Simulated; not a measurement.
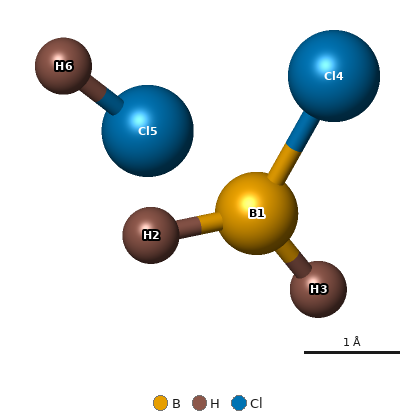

Figure 1. The input geometry (ball-and-stick view, seen at a tilt; atoms are numbered from 1 in the order of the input).

BH3Cl2: nudged elastic band

System: BH3Cl2.
Method: RKS PBE-D4/def2-SVP.

It belongs to a series of runs on one base structure; here: band between the two ends. Figures and captions count atoms from 1; the log counts them from 0 in places.

Input:
```yaml
crystal:
  periodic: [false, false, false]
  atoms:
    - { symbol: B, position_ang: [0.009817, 0.261794, -0.069565] }
    - { symbol: H, position_ang: [0.111723, 0.714385, 1.05075] }
    - { symbol: H, position_ang: [0.961261, 0.013219, -0.776552] }
    - { symbol: Cl, position_ang: [-1.594219, 0.252661, -0.802016] }
    - { symbol: Cl, position_ang: [0.18865, -2.226927, 1.006059] }
    - { symbol: H, position_ang: [-0.652433, -1.914933, 1.946024] }
basis:
  gaussian: { orbitals: def2-SVP }
hamiltonian:
  xc: pbe
  dispersion: d4
neb:
  order_check: false
  images: 7
  f_tol: 0.05
  max_iterations: 60
  final_atoms:
    - { symbol: B, position_ang: [0.00954027, -0.64398971, -0.60817988] }
    - { symbol: H, position_ang: [-0.44334913, 0.31941226, 2.35271475] }
    - { symbol: H, position_ang: [1.04340154, -0.01980619, -0.55653587] }
    - { symbol: Cl, position_ang: [-1.4785595, 0.17707014, -1.01982916] }
    - { symbol: Cl, position_ang: [0.01812092, -2.36246535, -0.28044731] }
    - { symbol: H, position_ang: [-0.1243551, -0.37002215, 2.46697746] }
  initial_path:
    images:
      - { positions_ang: [[0.009817, 0.261794, -0.069565], [0.111723, 0.714385, 1.05075], [0.961261, 0.013219, -0.776552], [-1.594219, 0.252661, -0.802016], [0.18865, -2.226927, 1.006059], [-0.652433, -1.914933, 1.946024]] }
      - { positions_ang: [[0.00295278, 0.19857546, -0.05112382], [0.08206861, 0.53391843, 1.17408122], [0.97299544, 0.02164768, -0.7318145], [-1.60419728, 0.18182303, -0.8302664], [0.08472139, -2.1794106, 0.92080096], [-0.51374193, -1.65635501, 1.87302254]] }
      - { positions_ang: [[-0.00391144, 0.13535692, -0.03268265], [0.05241423, 0.35345187, 1.29741244], [0.98472987, 0.03007636, -0.687077], [-1.61417557, 0.11098507, -0.8585168], [-0.01920723, -2.1318942, 0.83554292], [-0.37505086, -1.39777702, 1.80002109]] }
      - { positions_ang: [[-0.01077566, 0.07213838, -0.01424147], [0.02275984, 0.1729853, 1.42074366], [0.99646431, 0.03850504, -0.6423395], [-1.62415385, 0.0401471, -0.8867672], [-0.12313584, -2.0843778, 0.75028488], [-0.23635979, -1.13919903, 1.72701963]] }
      - { positions_ang: [[-0.01763989, 0.00891983, 0.00419971], [-0.00689455, -0.00748126, 1.54407488], [1.00819874, 0.04693372, -0.597602], [-1.63413213, -0.03069086, -0.9150176], [-0.22706446, -2.0368614, 0.66502683], [-0.09766872, -0.88062103, 1.65401817]] }
      - { positions_ang: [[-0.01084485, -0.15430755, -0.14889519], [-0.11600819, 0.07424212, 1.74623485], [1.01699944, 0.03024874, -0.58733547], [-1.59523897, 0.02124939, -0.94122049], [-0.16576811, -2.11826239, 0.4286583], [-0.10434032, -0.75297131, 1.857258]] }
      - { positions_ang: [[-0.00404981, -0.31753494, -0.30199008], [-0.22512184, 0.1559655, 1.94839482], [1.02580014, 0.01356377, -0.57706893], [-1.55634581, 0.07318964, -0.96742338], [-0.10447177, -2.19966337, 0.19228976], [-0.11101191, -0.62532159, 2.06049782]] }
      - { positions_ang: [[0.00274523, -0.48076232, -0.45508498], [-0.33423548, 0.23768888, 2.15055478], [1.03460084, -0.00312121, -0.5668024], [-1.51745266, 0.12512989, -0.99362627], [-0.04317542, -2.28106436, -0.04407877], [-0.11768351, -0.49767187, 2.26373764]] }
      - { positions_ang: [[0.00954027, -0.64398971, -0.60817988], [-0.44334913, 0.31941226, 2.35271475], [1.04340154, -0.01980619, -0.55653587], [-1.4785595, 0.17707014, -1.01982916], [0.01812092, -2.36246535, -0.28044731], [-0.1243551, -0.37002215, 2.46697746]] }
```

Machine: 1 thread of Arm Neoverse V2, 24 GiB of memory available, shared host.

Command:
```bash
dft run input.yaml --threads 1 --pin off --max-ram 2048MiB --backend cpu --events-out ev --progress --plain --runs-dir out
```

Output:
```
Engine: dft, aarch64-unknown-linux-gnu
Functional definition: PBE
  parameter kappa = 0.804
  parameter beta = 0.06672455060314922
  exchange = pbe_x(kappa = kappa, mu = beta*pi^2/3)
  correlation = pbe_c(beta = beta)
718 factors; their error is unknown
mean field evaluation 1: about -25749.1420 eV, gradient 2.2e1 eV
mean field evaluation 2: about -25748.2465 eV, gradient 2.8e1 eV
mean field evaluation 4: about -25750.8831 eV, gradient 9.4e-1 eV
mean field evaluation 8: about -25750.8552 eV, gradient 1.2e-2 eV
mean field -25750.85516487 eV, -946.3264727523 hartree, gradient 2.6e-5 eV, S^2 0.000000; 0 other end points of the search recorded, 0 dependent functions left out
the calculation of the forces begins
reference -25750.85519328 eV, -946.3264737966 hartree; 21, 21 occupied and 44, 44 virtual orbitals, 718 factors
718 factors; their error is unknown
mean field evaluation 16: about -25749.4928 eV, gradient 2.7e1 eV
mean field -25751.63444224 eV, -946.3551106676 hartree, gradient 1.2e-5 eV, S^2 0.000000; 0 other end points of the search recorded, 0 dependent functions left out
[... from here on the field's lines of each further geometry are left out, up to the last ...]
NEB iter   1: max|band force component| = 4.040e0 eV/Å  barrier→ = 1.8407 eV  barrier← = 2.6220 eV  Δτ_max = 0.2000 Å  (218 SCF iters)
NEB iter   2: max|band force component| = 2.004e0 eV/Å  barrier→ = 0.7180 eV  barrier← = 1.4993 eV  Δτ_max = 0.1937 Å  (216 SCF iters)
NEB iter   3: max|band force component| = 1.323e0 eV/Å  barrier→ = 0.2803 eV  barrier← = 1.0616 eV  Δτ_max = 0.1654 Å  (200 SCF iters)
NEB iter   4: max|band force component| = 4.246e0 eV/Å  barrier→ = 0.4176 eV  barrier← = 1.1989 eV  Δτ_max = 0.0818 Å  (194 SCF iters)
NEB iter   5: max|band force component| = 1.999e0 eV/Å  barrier→ = 0.2904 eV  barrier← = 1.0717 eV  Δτ_max = 0.1657 Å  (183 SCF iters)
NEB iter   6: max|band force component| = 1.995e0 eV/Å  barrier→ = 0.2251 eV  barrier← = 1.0064 eV  Δτ_max = 0.0829 Å  (189 SCF iters)
NEB iter   7: max|band force component| = 7.449e-1 eV/Å  barrier→ = 0.2689 eV  barrier← = 1.0502 eV  Δτ_max = 0.1570 Å  (180 SCF iters)
NEB iter   8: max|band force component| = 2.187e0 eV/Å  barrier→ = 0.2378 eV  barrier← = 1.0191 eV  Δτ_max = 0.0820 Å  (185 SCF iters)
NEB iter   9: max|band force component| = 5.040e-1 eV/Å  barrier→ = 0.2516 eV  barrier← = 1.0329 eV  CI = image 4  Δτ_max = 0.1152 Å  (176 SCF iters)
NEB iter  10: max|band force component| = 3.511e-1 eV/Å  barrier→ = 0.3018 eV  barrier← = 1.0831 eV  CI = image 4  Δτ_max = 0.0643 Å  (178 SCF iters)
NEB iter  11: max|band force component| = 1.985e-1 eV/Å  barrier→ = 0.3146 eV  barrier← = 1.0959 eV  CI = image 4  Δτ_max = 0.1600 Å  (178 SCF iters)
NEB iter  12: max|band force component| = 9.532e-1 eV/Å  barrier→ = 0.3156 eV  barrier← = 1.0969 eV  CI = image 4  Δτ_max = 0.0795 Å  (183 SCF iters)
NEB iter  13: max|band force component| = 3.094e-1 eV/Å  barrier→ = 0.3143 eV  barrier← = 1.0956 eV  CI = image 4  Δτ_max = 0.0710 Å  (175 SCF iters)
NEB iter  14: max|band force component| = 7.961e-2 eV/Å  barrier→ = 0.3132 eV  barrier← = 1.0945 eV  CI = image 4  Δτ_max = 0.0135 Å  (168 SCF iters)
the calculation of the forces begins
reference -25751.59376301 eV, -946.3536157334 hartree; 21, 21 occupied and 44, 44 virtual orbitals, 718 factors
718 factors; their error is unknown
mean field evaluation 896: about -25750.5588 eV, gradient 1.1e0 eV
mean field -25750.53002424 eV, -946.3145240545 hartree, gradient 1.0e-5 eV, S^2 0.000000; 1 other end points of the search recorded, 0 dependent functions left out
the calculation of the forces begins
reference -25750.53004928 eV, -946.3145249748 hartree; 21, 21 occupied and 44, 44 virtual orbitals, 718 factors
NEB iter  15: max|band force component| = 4.861e-2 eV/Å  barrier→ = 0.3131 eV  barrier← = 1.0944 eV  CI = image 4  Δτ_max = 0.0000 Å  (341 SCF iters)
```

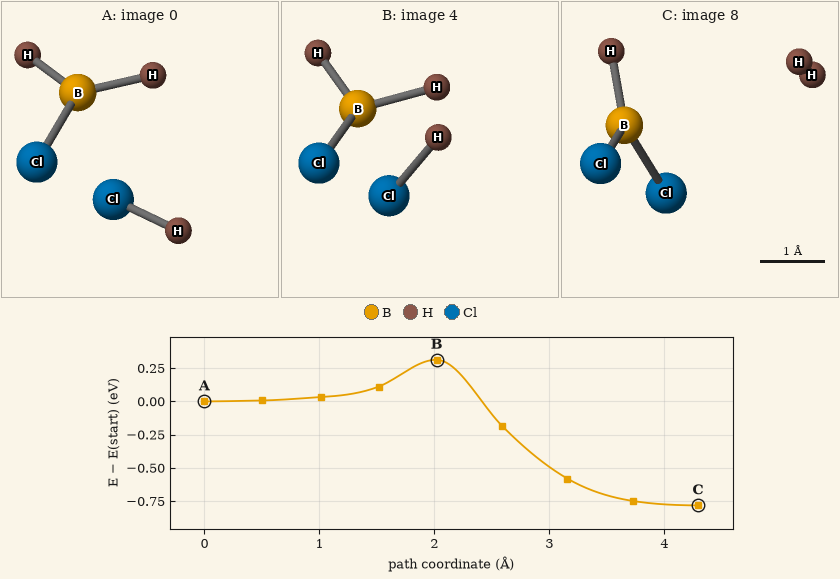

Figure 2. Images of the last band (counted from 0; ball-and-stick, seen at a tilt) above the energy along the path; the line is a cubic interpolation that uses the forces. The highest image is number 4, 0.313 eV above the start and 1.094 eV above the end (the climbing image); the end lies 0.781 eV below the start. The path is 4.29 Å long. The band converged in 15 iterations.

```
Total energy: -25750.64228222 eV, -946.3186494594 hartree
Atom 0 at    -0.093049    -0.183879     0.083972 Å, force     0.015669    -0.026757     0.003879 eV/Å
Atom 1 at    -0.106342     0.235629     1.307915 Å, force    -0.006345     0.000142     0.003313 eV/Å
Atom 2 at     0.990041    -0.013140    -0.419409 Å, force    -0.000704     0.006041    -0.000666 eV/Å
Atom 3 at    -1.601528     0.194522    -0.756483 Å, force    -0.008661     0.000588    -0.004983 eV/Å
Atom 4 at    -0.045291    -2.241338     0.730599 Å, force    -0.009285     0.017750    -0.007849 eV/Å
Atom 5 at    -0.119032    -0.891595     1.408106 Å, force     0.009326     0.002236     0.006306 eV/Å
Dipole moment:     0.094266     0.046481     0.280040 e Å
this run last wrote the band of iteration 15 to [file]
```

The last band as extended XYZ (Å, eV, eV/Å):
```
6
Properties=species:S:1:pos:R:3:forces:R:3 image=0 energy=-25750.95539
B     0.0098    0.2618   -0.0696    0.0088   0.0007   0.0054
H     0.1117    0.7144    1.0508    0.0019   0.0018   0.0000
H     0.9613    0.0132   -0.7766   -0.0024  -0.0021  -0.0026
Cl   -1.5942    0.2527   -0.8020   -0.0067  -0.0030   0.0012
Cl    0.1887   -2.2269    1.0061   -0.0065   0.0072   0.0157
H    -0.6524   -1.9149    1.9460    0.0048  -0.0045  -0.0196
6
Properties=species:S:1:pos:R:3:forces:R:3 image=1 energy=-25750.94792
B    -0.0376    0.2495   -0.0738    0.0095  -0.0020   0.0016
H    -0.0320    0.6197    1.0822    0.0021   0.0087  -0.0033
H     0.9713    0.0182   -0.7016   -0.0012   0.0017  -0.0049
Cl   -1.5642    0.3242   -0.9446   -0.0060  -0.0007  -0.0012
Cl    0.0059   -2.3266    0.9293    0.0043   0.0072  -0.0018
H    -0.3187   -1.7848    2.0633   -0.0087  -0.0149   0.0096
6
Properties=species:S:1:pos:R:3:forces:R:3 image=2 energy=-25750.92262
B    -0.0770    0.2079   -0.0299    0.0087   0.0166  -0.0025
H    -0.1150    0.4885    1.1542   -0.0037   0.0150  -0.0099
H     0.9587    0.0102   -0.6224   -0.0047   0.0058  -0.0143
Cl   -1.5730    0.3201   -0.9327   -0.0034   0.0103  -0.0137
Cl   -0.0442   -2.4555    0.9700    0.0030  -0.0113   0.0043
H    -0.1247   -1.4710    1.8155    0.0000  -0.0365   0.0360
6
Properties=species:S:1:pos:R:3:forces:R:3 image=3 energy=-25750.84389
B    -0.0849    0.0821    0.0460   -0.0007   0.1946  -0.0288
H    -0.1207    0.3612    1.2427   -0.0135   0.0780  -0.0358
H     0.9738   -0.0224   -0.5243   -0.0118   0.0104  -0.0626
Cl   -1.5884    0.2331   -0.8375    0.0058   0.0356  -0.0462
Cl   -0.0421   -2.3691    0.9157    0.0132  -0.0913   0.1069
H    -0.1130   -1.1848    1.5121    0.0069  -0.2273   0.0665
6
Properties=species:S:1:pos:R:3:forces:R:3 image=4 energy=-25750.64226
B    -0.0930   -0.1839    0.0840    0.0157  -0.0268   0.0039
H    -0.1063    0.2356    1.3079   -0.0063   0.0001   0.0033
H     0.9900   -0.0131   -0.4194   -0.0007   0.0060  -0.0007
Cl   -1.6015    0.1945   -0.7565   -0.0087   0.0006  -0.0050
Cl   -0.0453   -2.2413    0.7306   -0.0093   0.0177  -0.0078
H    -0.1190   -0.8916    1.4081    0.0093   0.0022   0.0063
6
Properties=species:S:1:pos:R:3:forces:R:3 image=5 energy=-25751.13856
B    -0.0799   -0.4664    0.0049    0.0042  -0.5136  -0.1761
H    -0.1351    0.2074    1.4428    0.0043   0.0243   0.1621
H     0.9745    0.0499   -0.2990   -0.0337  -0.0163   0.1179
Cl   -1.5707    0.2011   -0.7115    0.0452  -0.0595   0.0739
Cl   -0.0193   -2.2829    0.3779   -0.0059  -0.0404  -0.4491
H    -0.1447   -0.6088    1.5396   -0.0140   0.6055   0.2713
6
Properties=species:S:1:pos:R:3:forces:R:3 image=6 energy=-25751.53480
B    -0.0554   -0.5714   -0.2435    0.0613  -0.1616  -0.2151
H    -0.1999    0.2498    1.7348   -0.0251   0.0964   0.2253
H     0.9790    0.0523   -0.2844   -0.0119  -0.0246  -0.0229
Cl   -1.5469    0.1926   -0.7671   -0.0310  -0.0177  -0.0634
Cl   -0.0079   -2.3102    0.0844   -0.0140  -0.0264  -0.1909
H    -0.1441   -0.5129    1.8305    0.0207   0.1339   0.2670
6
Properties=species:S:1:pos:R:3:forces:R:3 image=7 energy=-25751.70300
B    -0.0271   -0.6147   -0.4410    0.0127  -0.0189  -0.0466
H    -0.3090    0.2943    2.0532   -0.0149   0.0196   0.0713
H     0.9967    0.0224   -0.3691   -0.0002  -0.0098  -0.0297
Cl   -1.5155    0.1831   -0.9006   -0.0003  -0.0117  -0.0300
Cl    0.0012   -2.3398   -0.1304   -0.0069  -0.0029  -0.0454
H    -0.1214   -0.4451    2.1426    0.0095   0.0237   0.0805
6
Properties=species:S:1:pos:R:3:forces:R:3 image=8 energy=-25751.73669
B     0.0095   -0.6440   -0.6082    0.0196   0.0105   0.0035
H    -0.4433    0.3194    2.3527   -0.0031   0.0016   0.0009
H     1.0434   -0.0198   -0.5565   -0.0079  -0.0064  -0.0047
Cl   -1.4786    0.1771   -1.0198   -0.0056  -0.0025  -0.0023
Cl    0.0181   -2.3625   -0.2804   -0.0050  -0.0018  -0.0019
H    -0.1244   -0.3700    2.4670    0.0021  -0.0014   0.0046
```

Summary:

| quantity | value |
| --- | --- |
| outcome | converged |
| highest image above the start | 0.313 eV |
| highest image above the end | 1.094 eV |
| wall time | 2 min |
| peak memory | 0.11 GiB |

Notes:

Whether the highest image is a saddle point, and of what order, was not checked.
